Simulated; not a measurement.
```xyz
7
charge 0, multiplicity 1
Cl   -1.2186   -2.2485    0.4875
C    -0.3806   -0.7991    0.1917
C     0.8402   -0.3407    0.4356
Si   -0.1909    0.8841   -0.4282
H     1.7443   -0.7063    0.9040
H    -0.7776    2.0450    0.2823
H    -0.0168    1.1654   -1.8729
```

Work out the structure from the coordinates.

The molecule is C₂H₃ClSi. Its SMILES string is `ClC1=C[SiH2]1`. Independent rings (smallest set): 1 of 3 members. Among its groups: alkene, C–Cl bond, Si–H bond. The point group is Cs.

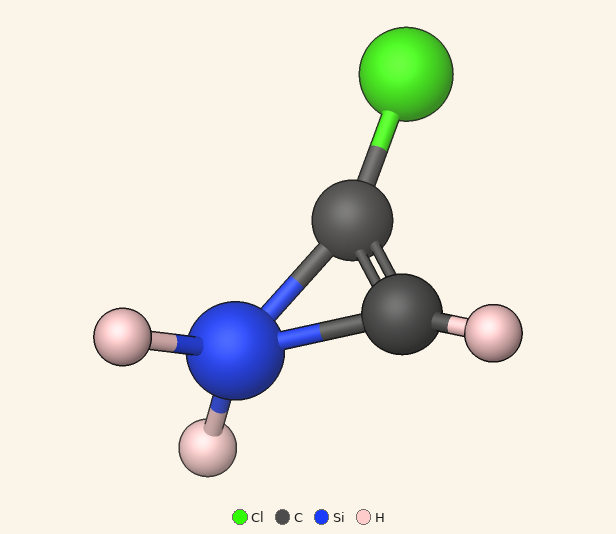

(Drawn from a calculation with the program.)

The PBE0-D4/def2-TZVPP run behind this (7 atoms in its input) took 4.8 s of wall time on 2 threads of Arm Neoverse N1. The host was shared with other jobs. The program was a development build.
